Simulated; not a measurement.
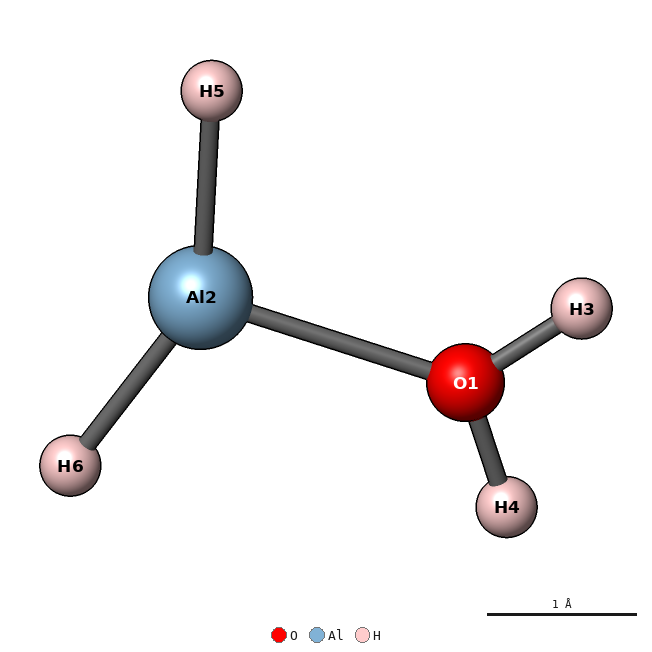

Numbered structure. The species has charge +1 and is a spin singlet. Computed geometry: PBE0-D4/def2-TZVP optimisation. No frequency run is at hand to confirm it as a minimum.

List the bonds and their lengths.

```
  bond  length (Å)
O1–Al2       1.878
 O1–H3       0.969
 O1–H4       0.969
Al2–H5       1.554
Al2–H6       1.554
```

Time and hardware: the PBE0-D4/def2-TZVP relaxation behind this (6 atoms in its input) took 12 s of wall time on 2 threads of Arm Neoverse V2. The host was shared with other jobs. The program was a development build.
